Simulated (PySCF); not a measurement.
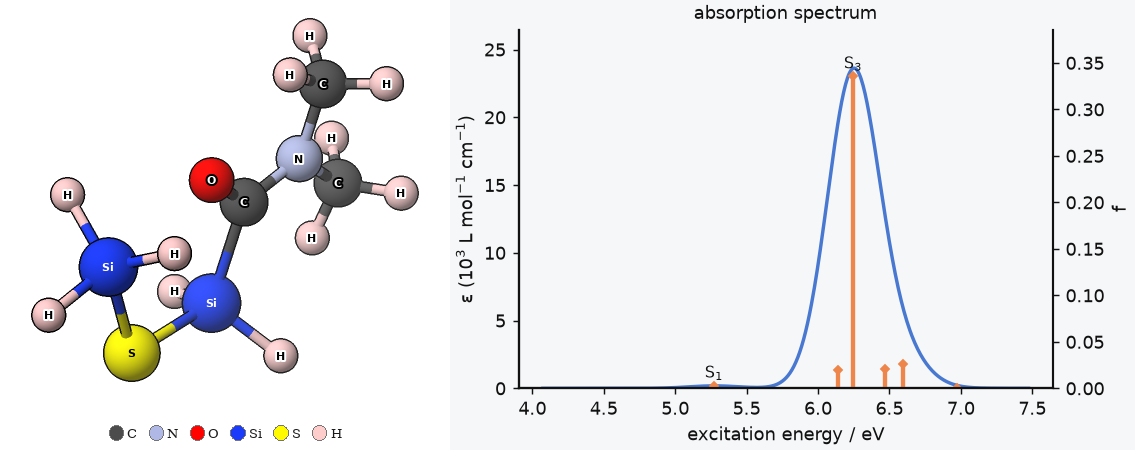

Computed absorption of C₃H₁₁NOSSi₂, SMILES CN(C)C(=O)[SiH2]S[SiH3]. Vertical TDDFT excitations, ωB97X-D/def2-SVPD (IEF-PCM acetone) with PySCF, at a PBE0-D3(BJ)/def2-SVP geometry (no frequency check). The lowest 6 singlet states are shown; each is broadened by a Gaussian of 1/e half-width 0.25 eV. Sticks give oscillator strengths (right axis).

Where is the lowest singlet, and is it bright?

S1 lies at 5.27 eV (235 nm) with f = 0.003, mainly HOMO−2 → LUMO (88 %); it is dark or nearly so.

Where is the maximum of the broadened curve, and how high is it?

At about 6.3 eV (198 nm), with ε near 24000 L mol⁻¹ cm⁻¹.

List the transitions behind the spectrum.

```
state  E (eV)  λ (nm)      f          main character
   S1    5.27     235  0.003    HOMO−2 → LUMO (88 %)
   S2    6.14     202  0.019  HOMO−1 → LUMO+1 (81 %)
   S3    6.25     198  0.335      HOMO → LUMO (87 %)
   S4    6.47     192  0.021  HOMO−1 → LUMO+2 (40 %)
   S5    6.60     188  0.026    HOMO−1 → LUMO (55 %)
   S6    6.97     178  0.000  HOMO−2 → LUMO+1 (79 %)
```

Note: one conformer of a flexible molecule; core orbitals are frozen in the response.

The TDDFT wB97X-D/def2-SVPD run behind this (19 atoms in its input) took 70 s of wall time on one thread of Arm Neoverse V2, with a peak memory of 1.4 GiB. The host was shared, so the time is rough.
